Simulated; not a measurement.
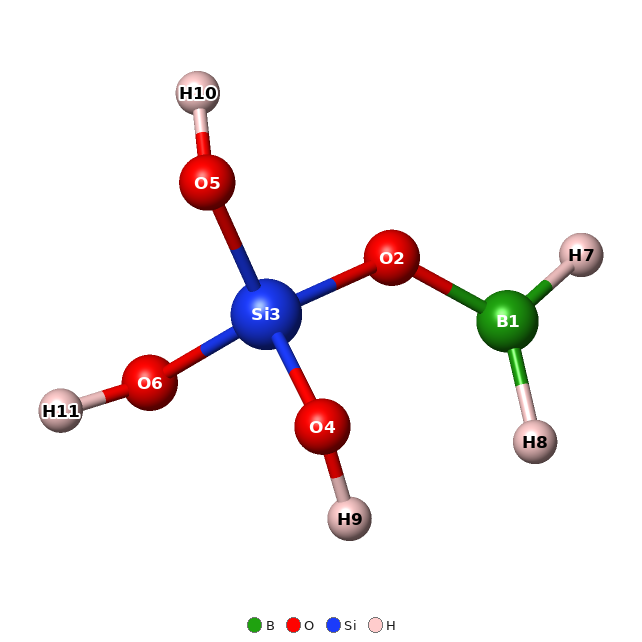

Harmonic vibrations computed with RKS PBE0-D4/def2-TZVP at a stationary point of the same level.

Question: Is this a minimum or a saddle point?

Answer: A minimum: no imaginary frequency, and the lowest mode lies at 51 cm⁻¹.

Question: List the wavenumbers.

Answer: 27 modes: 51, 102, 155, 220, 239, 270, 303, 341, 371, 384, 408, 717, 796, 809, 850, 922, 980, 1011, 1033, 1059, 1234, 1402, 2531, 2631, 3927, 3937, 3940 cm⁻¹.

Run time: a run of the PBE0-D4/def2-TZVP vibrational analysis behind this (11 atoms in its input) needed 3 min on 4 threads of Arm Neoverse V1. The host was shared, and the program was a development build.
